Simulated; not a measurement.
A series of calculations on CH3BF2S

Part 1: Relaxation

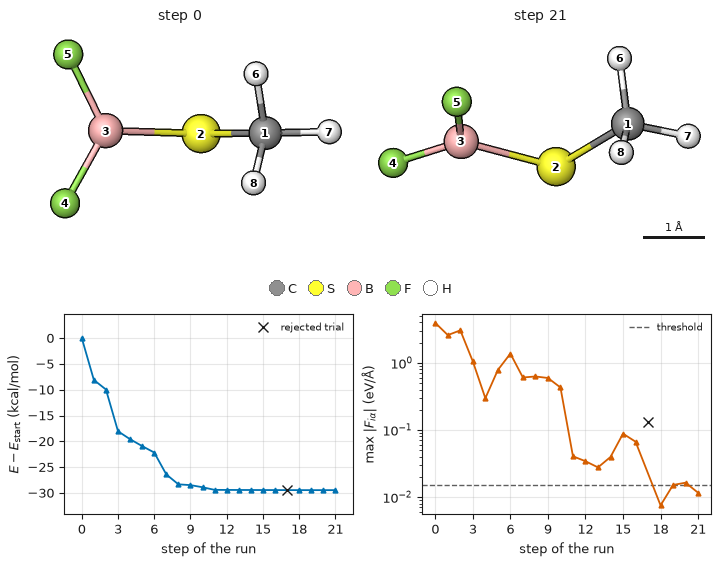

First and last geometry of a relaxation of CH$_{3}$BF$_{2}$S, with the history of the run. The picture is a ball-and-stick view, seen face on.

The run was meant to prepare an end point of a later path (torsion) calculation, from a guessed geometry; whether the relaxed structure still is that end point isn't judged here.

Theory: RKS B3LYP/def2-SVP. Settings: no spin polarisation; force threshold 0.015 eV/Å; at most 40 steps.

Q: What do the curves and the structures tell?

A: It converged. Over 20 accepted moves (21 points after the start) the energy falls by 29.5 kcal/mol. Largest force component: 3.9 eV/Å at the start, 0.012 eV/Å at the end. The line search rejected the trial step at point 17 of the run, counted from 0. The largest move after the best rigid fit is that of F4, 1.28 Å. By element the largest moves are F 1.28 Å, H 0.64 Å, S 0.61 Å, B 0.19 Å, C 0.17 Å. Among the contacts that change: B3–F5 1.444 → 1.326 Å, B3–F4 1.423 → 1.323 Å, S2–B3 1.898 → 1.802 Å, C1–H6 1.182 → 1.098 Å. Bond angles that change, for instance: C1–S2–B3 93.9° → 101.3°, S2–C1–H7 111.1° → 106.5°, H6–C1–H7 104.9° → 109.3°. Among other motions, groups turn about S2–B3 by about 90°. The run took 68 s on 1 thread of Arm Neoverse V2 (shared host), peak memory 0.17 GiB.

Part 2: Relaxation

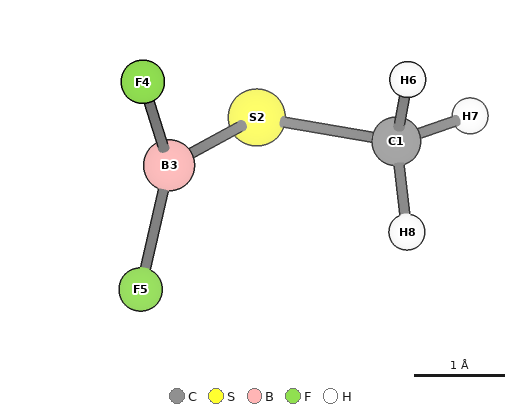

This is the input geometry for a relaxation of CH₃BF₂S. A ball-and-stick model, seen at a tilt.

The run was meant to prepare an end point of a later path (torsion) calculation, from a guessed geometry; whether the relaxed structure still is that end point isn't judged here.

Level of theory: RKS B3LYP/def2-SVP.

Input
```yaml
crystal:
  periodic: [false, false, false]
  atoms:
    - { symbol: C, position_ang: [-0.7719, -0.0302, 0.9079] }
    - { symbol: S, position_ang: [0.9723, -0.2744, 0.8409] }
    - { symbol: B, position_ang: [1.0594, -0.0568, -1.0428] }
    - { symbol: F, position_ang: [1.17699, 1.24206, -1.61194] }
    - { symbol: F, position_ang: [0.84984, -1.18926, -1.914] }
    - { symbol: H, position_ang: [-1.0604, 1.045, 0.5121] }
    - { symbol: H, position_ang: [-1.1383, -0.0574, 1.9518] }
    - { symbol: H, position_ang: [-1.3122, -0.7346, 0.2858] }
basis:
  gaussian: { orbitals: def2-SVP }
hamiltonian:
  xc: b3lyp
relax:
  f_tol: 0.015
  max_steps: 40
output:
  orbitals: {}
```

Launched with:
```bash
dft run input.yaml --threads 1 --pin off --max-ram 2048MiB --backend cpu --events-out ev --progress --plain --runs-dir out
```

What does the optimiser find from here?

The energy falls by 1.266 eV in 20 accepted moves (22 points after the start). Largest force component: 3.7 eV/Å at the start, 0.0074 eV/Å at the end. The line search rejected the trial steps at points 14, 16 of the run, counted from 0. The atom that moves furthest after the best rigid fit is F5 (1.34 Å). By element the largest moves are F 1.34 Å, H 0.65 Å, S 0.62 Å, B 0.21 Å, C 0.18 Å. Among the contacts that change: B3–F5 1.444 → 1.323 Å, B3–F4 1.423 → 1.326 Å, S2–B3 1.898 → 1.802 Å, C1–H6 1.182 → 1.098 Å. Bond angles that change, for instance: C1–S2–B3 93.9° → 101.3°, S2–C1–H7 111.1° → 106.4°, H6–C1–H7 104.9° → 109.3°. Among other motions, groups turn about S2–B3 by about 90°. The run took 73 s on 1 thread of Arm Neoverse V2, on a shared host, peak memory 0.17 GiB.

History of the run:

```tsv
step	E − E(0), eV	largest force component, eV/Å	note
0	0.0000	3.7185	
1	-0.3245	2.9931	
2	-0.3633	3.5723	
3	-0.7351	0.6100	
4	-0.8186	0.3197	
5	-0.8799	0.7887	
6	-0.9465	1.1612	
7	-1.0789	0.6539	
8	-1.1851	0.5449	
9	-1.2109	0.4331	
10	-1.2608	0.1725	
11	-1.2609	0.1669	
12	-1.2641	0.0507	
13	-1.2653	0.0274	
14	-1.2606	0.2795	rejected
15	-1.2655	0.0638	
16	-1.2648	0.1736	rejected
17	-1.2660	0.0532	
18	-1.2663	0.0335	
19	-1.2663	0.0317	
20	-1.2664	0.0204	
21	-1.2665	0.0262	
22	-1.2665	0.0074
```

The structure at the end:

```xyz
8

C    -0.8349    0.1318    0.9432
S     0.7178   -0.7693    0.5577
B     1.0232   -0.2376   -1.1367
F     0.2163    0.6021   -1.7709
F     2.0846   -0.6904   -1.7835
H    -0.6882    1.2171    0.8672
H    -1.0957   -0.1267    1.9777
H    -1.6474   -0.1825    0.2752
```

After the run, drawn alike:

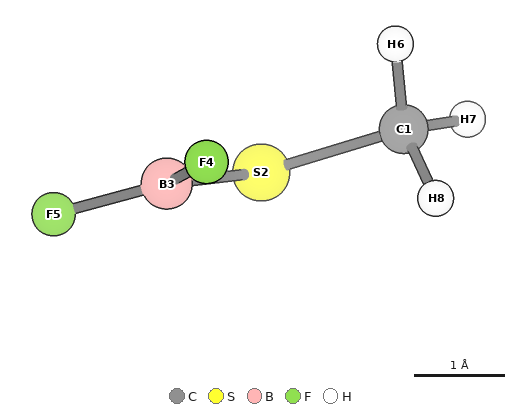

Part 3: Path

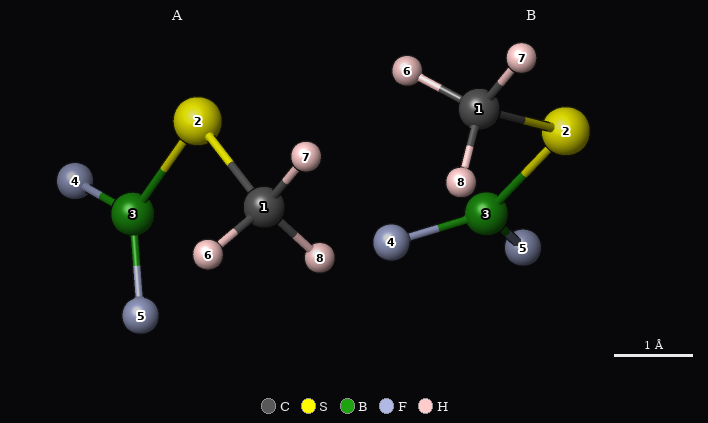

The two relaxed end points of a path for CH3BF2S. A ball-and-stick model, seen from a free direction.

Level of theory: RKS B3LYP/def2-SVP.

Input
```yaml
crystal:
  periodic: [false, false, false]
  atoms:
    - { symbol: C, position_ang: [-0.809861, 0.136736, 0.932068] }
    - { symbol: S, position_ang: [0.741599, -0.77644, 0.570513] }
    - { symbol: B, position_ang: [1.079548, -0.244386, -1.117774] }
    - { symbol: F, position_ang: [2.149506, -0.702261, -1.746614] }
    - { symbol: F, position_ang: [0.287863, 0.600093, -1.76541] }
    - { symbol: H, position_ang: [-0.651127, 1.220988, 0.866111] }
    - { symbol: H, position_ang: [-1.093586, -0.126581, 1.95947] }
    - { symbol: H, position_ang: [-1.611741, -0.16545, 0.245835] }
basis:
  gaussian: { orbitals: def2-SVP }
hamiltonian:
  xc: b3lyp
neb:
  order_check: false
  images: 9
  f_tol: 0.03
  max_iterations: 40
  initial_path: idpp
  final_atoms:
    - { symbol: C, position_ang: [-0.80950921, 0.13699394, 0.93196776] }
    - { symbol: S, position_ang: [0.73634572, -0.78417949, 0.56683538] }
    - { symbol: B, position_ang: [1.07857858, -0.24558305, -1.11835289] }
    - { symbol: F, position_ang: [0.29498212, 0.61006834, -1.76034671] }
    - { symbol: F, position_ang: [2.14423132, -0.70948936, -1.74998271] }
    - { symbol: H, position_ang: [-0.64574209, 1.22047854, 0.86607376] }
    - { symbol: H, position_ang: [-1.09184391, -0.12465961, 1.9600318] }
    - { symbol: H, position_ang: [-1.61484152, -0.16093032, 0.24797262] }
```

Launched with:
```bash
dft run input.yaml --threads 1 --pin off --max-ram 2048MiB --backend cpu --events-out ev --progress --plain --runs-dir out
```

**What barrier does the band find between them, and by what path?**

The barrier is about 0.49 eV in both directions, with image 5 at the top; the ends have the same energy. The motion is a rotation about the S2–B3 bond by about 180°. No bond forms or breaks between the ends. Among the angles between lasting bonds that change up to the highest image: C1–S2–B3 101.3° → 97.1°, S2–B3–F4 119.7° → 121.9°. The band is converged. At the top, the vibrational analysis gives one imaginary mode (115i cm⁻¹), as a transition state must have.

Energies of the converged images:

```
image  path (Å)  E (eV)
    0      0.00   0.000
    1      0.49   0.006
    2      0.97   0.085
    3      1.45   0.253
    4      1.93   0.420
    5      2.41   0.489
    6      2.90   0.418
    7      3.38   0.247
    8      3.87   0.078
    9      4.36   0.005
   10      4.84   0.000
```

The geometry at the top of the path:

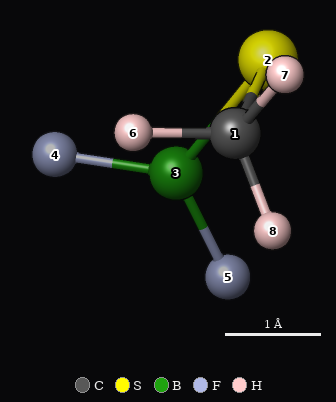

Cost: 5.5 min on 1 thread of Arm Neoverse V2 (shared host), peak memory 0.27 GiB.
